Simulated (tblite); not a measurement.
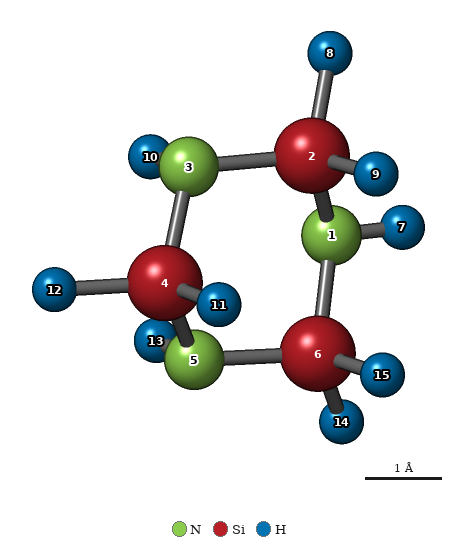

*The structure as given in the input (ball-and-stick view, seen at a tilt; atoms are numbered from 1 in the order of the input).*

## Geometry relaxation of Si3N3H9

System: Si3N3H9, SMILES N1[SiH2]N[SiH2]N[SiH2]1.
Method: GFN2-xTB geometry optimisation, gas phase (tblite 0.8.0).

**Input file**
```
{"job": {"xc": "GFN2-xTB", "basis": "xTB", "kind": "relax"}, "charge": 0, "multiplicity": 1}
N      0.954800     0.859400     0.774200
Si     1.397000    -0.641000     0.178600
N      0.031300    -1.565400     0.440200
Si    -1.215900    -1.006300    -0.559700
N     -1.532400     0.534700     0.007600
Si    -0.206300     1.519300    -0.265000
H      1.759800     1.470900     0.788600
H      2.466300    -1.146300     1.082300
H      1.872800    -0.607000    -1.211200
H     -0.253000    -1.486400     1.413100
H     -0.873400    -1.059200    -1.989200
H     -2.407500    -1.836200    -0.258000
H     -1.737700     0.520200     1.001700
H     -0.510500     2.866300     0.239000
H      0.250500     1.584900    -1.664100
```

The first line tells a small driver script what to run in tblite; the rest is the geometry in Å.

Hardware: 1 CPU thread, shared host.

Command:
```bash
OMP_NUM_THREADS=1 python <driver script> task.json out
```

**What the program printed**
```
step      E/eV     max force
  0    -507.32342    3.679
  1    -507.72645    1.590
  2    -507.82863    0.902
  3    -507.92206    0.889
  4    -508.03399    0.765
  5    -508.08672    0.544
  6    -508.14119    0.424
  7    -508.18819    0.452
  8    -508.23564    0.456
  9    -508.27539    0.427
 10    -508.30991    0.495
 11    -508.35001    0.604
 12    -508.39621    0.552
 13    -508.42209    0.327
 14    -508.43252    0.358
 15    -508.44224    0.402
 16    -508.45452    0.351
 17    -508.48952    0.344
 18    -508.50636    0.388
 19    -508.52156    0.337
 20    -508.53004    0.254
 21    -508.53732    0.160
 22    -508.54540    0.193
 23    -508.55342    0.249
 24    -508.55885    0.218
 25    -508.56136    0.186
 26    -508.56412    0.201
 27    -508.56617    0.185
 28    -508.57092    0.138
 29    -508.57351    0.125
 30    -508.57770    0.138
 31    -508.58064    0.166
 32    -508.58412    0.190
 33    -508.58809    0.193
 34    -508.59417    0.201
 35    -508.60234    0.220
 36    -508.61106    0.201
 37    -508.61692    0.184
 38    -508.61793    0.478
 39    -508.62204    0.137
 40    -508.62381    0.139
 41    -508.62660    0.129
 42    -508.63040    0.204
 43    -508.63495    0.185
 44    -508.64307    0.270
 45    -508.64564    0.265
 46    -508.64924    0.387
 47    -508.65213    0.147
 48    -508.65375    0.146
 49    -508.66013    0.294
 50    -508.66359    0.211
 51    -508.67086    0.223
 52    -508.67441    0.132
 53    -508.67589    0.285
 54    -508.67778    0.061
 55    -508.67846    0.044
 56    -508.67904    0.042
 57    -508.67917    0.030
 58    -508.67934    0.026
 59    -508.67949    0.026
 60    -508.67970    0.035
 61    -508.67989    0.039
 62    -508.68002    0.029
 63    -508.68009    0.023
 64    -508.68013    0.017
 65    -508.68015    0.012
 66    -508.68017    0.006
 67    -508.68018    0.006
 68    -508.68018    0.005
 69    -508.68018    0.005
 70    -508.68019    0.004
 71    -508.68019    0.007
 72    -508.68020    0.008
 73    -508.68021    0.006
 74    -508.68021    0.005
 75    -508.68021    0.004
 76    -508.68021    0.004
 77    -508.68022    0.005
 78    -508.68022    0.008
 79    -508.68023    0.008
 80    -508.68024    0.006
 81    -508.68024    0.006
 82    -508.68025    0.009
 83    -508.68026    0.011
 84    -508.68028    0.015
 85    -508.68032    0.019
 86    -508.68041    0.028
 87    -508.68057    0.041
 88    -508.68081    0.056
 89    -508.68119    0.054
 90    -508.68168    0.043
 91    -508.68178    0.104
 92    -508.68237    0.085
 93    -508.68273    0.064
 94    -508.68301    0.103
 95    -508.68357    0.046
 96    -508.68383    0.052
 97    -508.68426    0.064
 98    -508.68467    0.048
 99    -508.68563    0.065
100    -508.68596    0.049
101    -508.68650    0.042
102    -508.68690    0.043
103    -508.68701    0.131
104    -508.68741    0.051
105    -508.68772    0.052
106    -508.68822    0.078
107    -508.68865    0.059
108    -508.68903    0.046
109    -508.68934    0.037
110    -508.68963    0.044
111    -508.68994    0.050
112    -508.69016    0.040
113    -508.69034    0.031
114    -508.69046    0.026
115    -508.69061    0.027
116    -508.69073    0.028
117    -508.69081    0.020
118    -508.69085    0.021
119    -508.69087    0.023
120    -508.69090    0.016
121    -508.69093    0.017
122    -508.69095    0.015
123    -508.69097    0.013
124    -508.69098    0.009
125    -508.69099    0.007
126    -508.69100    0.005
127    -508.69100    0.004
128    -508.69100    0.005
129    -508.69101    0.005
130    -508.69101    0.004
131    -508.69101    0.001
```

**Trajectory as extended XYZ (Å, eV, eV/Å), 12 frames, from step=0 to step=131**
```
15
Properties=species:S:1:pos:R:3:forces:R:3 step=0 energy=-507.32342
N     0.9548    0.8594    0.7742    1.3890   1.9400   0.7240
Si    1.3970   -0.6410    0.1786    3.3620  -1.4940  -0.0260
N     0.0313   -1.5654    0.4402   -0.4570  -1.8080   0.8030
Si   -1.2159   -1.0063   -0.5597   -1.8290  -2.4500  -1.4820
N    -1.5324    0.5347    0.0076   -1.9710   1.1010   0.5580
Si   -0.2063    1.5193   -0.2650    0.1110   2.8900  -0.8210
H     1.7598    1.4709    0.7886   -0.0130   0.0580   0.5010
H     2.4663   -1.1463    1.0823   -0.2530   0.1160  -0.2310
H     1.8728   -0.6070   -1.2112   -0.1300  -0.1910   0.0500
H    -0.2530   -1.4864    1.4131    0.1340  -0.4080  -0.1660
H    -0.8734   -1.0592   -1.9892    0.0090   0.1010   0.3290
H    -2.4075   -1.8362   -0.2580    0.2300   0.1690  -0.0560
H    -1.7377    0.5202    1.0017   -0.3280   0.1260  -0.2420
H    -0.5105    2.8663    0.2390    0.0040  -0.0930  -0.0220
H     0.2505    1.5849   -1.6641   -0.2600  -0.0570   0.0810
15
Properties=species:S:1:pos:R:3:forces:R:3 step=11 energy=-508.35001
N     1.2046    1.0031    0.5225    0.0160   0.0590   0.1980
Si    1.5539   -0.6702    0.2525   -0.3330  -0.0710  -0.3200
N     0.0860   -1.5805    0.3849   -0.1000  -0.3690   0.1940
Si   -1.3160   -1.0809   -0.5178    0.4830   0.3530   0.0800
N    -1.5202    0.5870   -0.0670   -0.4200   0.0730   0.1360
Si   -0.1916    1.6863   -0.2397   -0.1310  -0.3570  -0.1310
H     1.8744    1.5919    0.9808    0.0350   0.0340  -0.0150
H     2.5353   -1.1889    1.1735    0.1500   0.0010   0.3340
H     1.9125   -0.8461   -1.1461    0.1800  -0.0650  -0.1860
H    -0.1636   -1.8473    1.3263    0.1750  -0.1320  -0.0380
H    -0.9443   -1.0926   -1.9133    0.0140  -0.0530  -0.2780
H    -2.4865   -1.8871   -0.2208   -0.0620  -0.0050   0.1970
H    -2.0255    0.6642    0.8045   -0.0480   0.2030  -0.1180
H    -0.5483    2.9733    0.3109   -0.0060   0.1860   0.2630
H     0.0248    1.6958   -1.6732    0.0460   0.1440  -0.3150
15
Properties=species:S:1:pos:R:3:forces:R:3 step=23 energy=-508.55342
N     1.1861    0.9597    0.3933    0.0150   0.0600   0.0000
Si    1.5882   -0.7169    0.2317   -0.0820   0.0350   0.0750
N     0.1395   -1.6506    0.3580   -0.1610   0.0120  -0.0320
Si   -1.2765   -1.0352   -0.4311   -0.1820  -0.1260  -0.1150
N    -1.5651    0.6468   -0.1191    0.0010  -0.1450   0.0090
Si   -0.2193    1.7220   -0.2743   -0.0280  -0.0360   0.0420
H     1.8187    1.5397    0.9115    0.0890   0.0470  -0.0230
H     2.4767   -1.0703    1.3336    0.0430  -0.0100   0.0370
H     2.0975   -1.0030   -1.1058    0.1330   0.0290  -0.0790
H     0.0078   -2.1984    1.1897    0.0010   0.0040  -0.0010
H    -0.9847   -1.1162   -1.8662   -0.0680  -0.0330   0.0850
H    -2.4432   -1.8064    0.0157    0.1350   0.1020   0.0230
H    -2.2733    0.8830    0.5540    0.0170  -0.0160  -0.0160
H    -0.4862    2.9306    0.5046    0.0110  -0.0020  -0.0080
H    -0.0707    1.9232   -1.7175    0.0760   0.0800   0.0030
15
Properties=species:S:1:pos:R:3:forces:R:3 step=35 energy=-508.60234
N     1.2147    0.9733    0.3495   -0.1160  -0.0530   0.1270
Si    1.5944   -0.7098    0.2717    0.1340  -0.1500  -0.0340
N     0.1329   -1.6364    0.3088    0.0190   0.0340   0.0780
Si   -1.3334   -1.0749   -0.4228    0.0080  -0.0060  -0.1120
N    -1.5430    0.6247   -0.1602    0.0300   0.0290   0.0820
Si   -0.2191    1.7381   -0.2357   -0.1060   0.1580  -0.1100
H     1.9109    1.5717    0.7495    0.1030   0.0790   0.0090
H     2.4347   -1.0642    1.4254   -0.1220   0.0290  -0.0300
H     2.2848   -0.9822   -0.9990   -0.0370  -0.0340   0.0090
H     0.0458   -2.3196    1.0416    0.0420   0.0330  -0.0670
H    -1.1934   -1.2711   -1.8738   -0.0410  -0.0090   0.1130
H    -2.4607   -1.7810    0.1945    0.0660   0.0410  -0.0210
H    -2.3478    0.9079    0.3727    0.0660   0.0180  -0.0660
H    -0.5128    2.9136    0.5992    0.0000  -0.1420  -0.0040
H    -0.0127    2.1181   -1.6435   -0.0470  -0.0270   0.0260
15
Properties=species:S:1:pos:R:3:forces:R:3 step=47 energy=-508.65213
N     1.2300    0.9830    0.3375    0.1010   0.0590  -0.0890
Si    1.6276   -0.6996    0.3242    0.0080   0.0000   0.0060
N     0.1550   -1.5933    0.2466   -0.0210  -0.0310   0.1200
Si   -1.3861   -1.1000   -0.3567    0.0410   0.0190  -0.0480
N    -1.4825    0.6182   -0.2132   -0.0660   0.0250   0.1130
Si   -0.2097    1.7815   -0.1909    0.0010   0.0000   0.0110
H     2.0213    1.5957    0.4650   -0.0960  -0.0740  -0.0070
H     2.2945   -1.0312    1.5900    0.0180   0.0230   0.0130
H     2.4831   -1.0536   -0.8250   -0.0270   0.0560   0.0060
H     0.1933   -2.4922    0.6944   -0.0440  -0.0110  -0.0810
H    -1.4880   -1.4702   -1.7800   -0.0260  -0.0140   0.0330
H    -2.4412   -1.7128    0.4626    0.0500   0.0320  -0.0360
H    -2.3938    1.0010   -0.0314   -0.0100  -0.0610  -0.0710
H    -0.5563    2.8170    0.7922    0.0280   0.0070   0.0010
H    -0.0518    2.3647   -1.5371    0.0430  -0.0300   0.0270
15
Properties=species:S:1:pos:R:3:forces:R:3 step=59 energy=-508.67949
N     1.2566    0.9811    0.2330   -0.0030  -0.0160  -0.0020
Si    1.6312   -0.6978    0.3677    0.0090  -0.0070   0.0030
N     0.1551   -1.5843    0.2649    0.0010   0.0240  -0.0020
Si   -1.3997   -1.0982   -0.3007   -0.0140  -0.0140   0.0170
N    -1.4783    0.6211   -0.1949    0.0150  -0.0140   0.0070
Si   -0.2154    1.7947   -0.1513    0.0020  -0.0030   0.0050
H     2.0519    1.5895    0.3289   -0.0170  -0.0080   0.0050
H     2.2341   -0.9698    1.6820    0.0080   0.0100  -0.0170
H     2.5431   -1.0768   -0.7280    0.0040  -0.0090   0.0170
H     0.2468   -2.5703    0.4369    0.0110  -0.0030   0.0060
H    -1.6043   -1.5395   -1.6915   -0.0100  -0.0110  -0.0180
H    -2.4166   -1.6670    0.5951   -0.0010  -0.0010  -0.0150
H    -2.4012    1.0035   -0.3057   -0.0030   0.0160   0.0020
H    -0.5335    2.7677    0.9035    0.0060   0.0170   0.0030
H    -0.0742    2.4540   -1.4617   -0.0070   0.0210  -0.0100
15
Properties=species:S:1:pos:R:3:forces:R:3 step=71 energy=-508.68019
N     1.2545    0.9776    0.2268    0.0000   0.0010  -0.0010
Si    1.6326   -0.6999    0.3645   -0.0030   0.0000   0.0020
N     0.1537   -1.5828    0.2700   -0.0010   0.0030  -0.0020
Si   -1.3999   -1.0993   -0.3032    0.0060   0.0040  -0.0020
N    -1.4787    0.6201   -0.1881    0.0040  -0.0010  -0.0010
Si   -0.2161    1.7950   -0.1545   -0.0020   0.0000   0.0020
H     2.0448    1.5881    0.3458    0.0000  -0.0010  -0.0030
H     2.2455   -0.9637    1.6749    0.0010   0.0010   0.0030
H     2.5444   -1.0883   -0.7274    0.0000  -0.0010  -0.0020
H     0.2466   -2.5679    0.4480   -0.0020   0.0010   0.0000
H    -1.5997   -1.5373   -1.6974    0.0000   0.0010   0.0010
H    -2.4225   -1.6728    0.5817   -0.0040  -0.0030   0.0000
H    -2.4011    1.0054   -0.2949    0.0010  -0.0020   0.0010
H    -0.5249    2.7756    0.8969    0.0010   0.0000   0.0030
H    -0.0834    2.4580   -1.4649    0.0000  -0.0010  -0.0020
15
Properties=species:S:1:pos:R:3:forces:R:3 step=83 energy=-508.68026
N     1.2554    0.9779    0.2226   -0.0020  -0.0010  -0.0050
Si    1.6315   -0.6997    0.3657   -0.0010   0.0050  -0.0040
N     0.1526   -1.5827    0.2729   -0.0010   0.0040  -0.0010
Si   -1.3990   -1.0991   -0.3056    0.0010   0.0050   0.0020
N    -1.4789    0.6200   -0.1854    0.0040   0.0000   0.0020
Si   -0.2167    1.7956   -0.1528    0.0020  -0.0060  -0.0020
H     2.0472    1.5878    0.3352   -0.0030  -0.0040  -0.0030
H     2.2443   -0.9571    1.6769    0.0020  -0.0050   0.0100
H     2.5433   -1.0920   -0.7248    0.0010  -0.0010  -0.0020
H     0.2445   -2.5675    0.4532    0.0000   0.0030   0.0010
H    -1.5948   -1.5341   -1.7009    0.0030   0.0010  -0.0060
H    -2.4249   -1.6771    0.5723   -0.0030   0.0000   0.0040
H    -2.4019    1.0047   -0.2893    0.0020  -0.0010   0.0010
H    -0.5201    2.7739    0.9027   -0.0030  -0.0020  -0.0060
H    -0.0869    2.4575   -1.4646   -0.0030   0.0020   0.0090
15
Properties=species:S:1:pos:R:3:forces:R:3 step=95 energy=-508.68357
N     1.2665    0.9474    0.0429    0.0140   0.0390   0.0020
Si    1.6195   -0.7014    0.4032   -0.0110  -0.0060  -0.0110
N     0.1328   -1.5737    0.3436   -0.0080  -0.0140  -0.0250
Si   -1.3727   -1.0892   -0.3468   -0.0430  -0.0050   0.0150
N    -1.4921    0.6169   -0.1125    0.0040   0.0090  -0.0210
Si   -0.2289    1.7925   -0.1159   -0.0220   0.0130  -0.0210
H     2.0781    1.5388   -0.0137    0.0040  -0.0030   0.0020
H     2.1698   -0.8600    1.7566    0.0160   0.0060   0.0220
H     2.5689   -1.1746   -0.6181    0.0230  -0.0230   0.0050
H     0.2140   -2.5516    0.5615   -0.0200   0.0050   0.0050
H    -1.4431   -1.4342   -1.7782    0.0050  -0.0040  -0.0020
H    -2.4557   -1.7381    0.4046    0.0300   0.0220  -0.0050
H    -2.4199    1.0002   -0.1732    0.0160  -0.0290   0.0090
H    -0.4679    2.7030    1.0158    0.0130  -0.0110  -0.0130
H    -0.1738    2.5319   -1.3916   -0.0200   0.0010   0.0370
15
Properties=species:S:1:pos:R:3:forces:R:3 step=107 energy=-508.68865
N     1.2664    0.9260   -0.0642    0.0460   0.0220  -0.0220
Si    1.6125   -0.6914    0.4301    0.0200   0.0000  -0.0090
N     0.1360   -1.5786    0.3244    0.0040  -0.0140  -0.0060
Si   -1.3699   -1.0897   -0.3633   -0.0190  -0.0130  -0.0030
N    -1.4895    0.6163   -0.1306   -0.0130   0.0070  -0.0040
Si   -0.2270    1.7908   -0.0858    0.0180   0.0190  -0.0170
H     2.0787    1.4914   -0.2482   -0.0410  -0.0320   0.0280
H     2.0960   -0.7635    1.8199   -0.0300   0.0100  -0.0150
H     2.6285   -1.2181   -0.4979   -0.0170   0.0100   0.0100
H     0.2069   -2.5549    0.5551    0.0090   0.0320   0.0050
H    -1.4365   -1.4357   -1.7964   -0.0050   0.0030   0.0390
H    -2.4497   -1.7302    0.3991    0.0080   0.0010  -0.0190
H    -2.4193    0.9960   -0.1773    0.0120  -0.0110   0.0090
H    -0.4143    2.6256    1.1131    0.0040  -0.0320   0.0000
H    -0.2232    2.6241   -1.3000    0.0030  -0.0020   0.0060
15
Properties=species:S:1:pos:R:3:forces:R:3 step=119 energy=-508.69087
N     1.2692    0.9134   -0.1326   -0.0100  -0.0050  -0.0070
Si    1.6081   -0.6804    0.4337   -0.0060  -0.0050   0.0060
N     0.1403   -1.5785    0.3067   -0.0030   0.0030  -0.0060
Si   -1.3728   -1.0925   -0.3673   -0.0020   0.0020   0.0060
N    -1.4860    0.6159   -0.1468    0.0070  -0.0020  -0.0050
Si   -0.2187    1.7851   -0.0804   -0.0080   0.0010   0.0040
H     2.0800    1.4716   -0.3331    0.0160   0.0160   0.0010
H     2.0330   -0.6984    1.8432    0.0010  -0.0020   0.0040
H     2.6575   -1.2254   -0.4404    0.0010  -0.0060  -0.0030
H     0.2115   -2.5494    0.5558    0.0030  -0.0050   0.0030
H    -1.4526   -1.4475   -1.7948    0.0000   0.0000  -0.0020
H    -2.4501   -1.7292    0.4011    0.0050   0.0000   0.0000
H    -2.4163    0.9950   -0.1760    0.0010   0.0070   0.0010
H    -0.3752    2.5574    1.1634   -0.0020  -0.0010   0.0010
H    -0.2322    2.6708   -1.2545   -0.0040  -0.0020  -0.0030
15
Properties=species:S:1:pos:R:3:forces:R:3 step=131 energy=-508.69101
N     1.2718    0.9166   -0.1277   -0.0010  -0.0010   0.0000
Si    1.6090   -0.6806    0.4317   -0.0010   0.0000   0.0000
N     0.1421   -1.5793    0.2996   -0.0010   0.0000   0.0000
Si   -1.3755   -1.0936   -0.3640    0.0000   0.0000  -0.0010
N    -1.4844    0.6162   -0.1542   -0.0010   0.0000   0.0000
Si   -0.2182    1.7859   -0.0829    0.0000  -0.0010   0.0010
H     2.0840    1.4809   -0.3070    0.0000   0.0000   0.0000
H     2.0345   -0.7052    1.8412    0.0000   0.0010   0.0000
H     2.6567   -1.2258   -0.4449    0.0010   0.0000   0.0000
H     0.2155   -2.5511    0.5453    0.0000   0.0010   0.0000
H    -1.4672   -1.4570   -1.7889    0.0000   0.0010   0.0000
H    -2.4468   -1.7251    0.4169    0.0000   0.0000   0.0010
H    -2.4136    0.9977   -0.1875    0.0000   0.0000   0.0000
H    -0.3811    2.5594    1.1595    0.0000   0.0000   0.0000
H    -0.2313    2.6689   -1.2591    0.0010   0.0000   0.0000
```

**Key numbers**

- outcome: converged
- total energy: −508.6910 eV
- wall time: 0.77 s
- peak memory: 0.18 GiB

Hardware: one thread of Arm Neoverse V2. The machine was shared with other jobs.
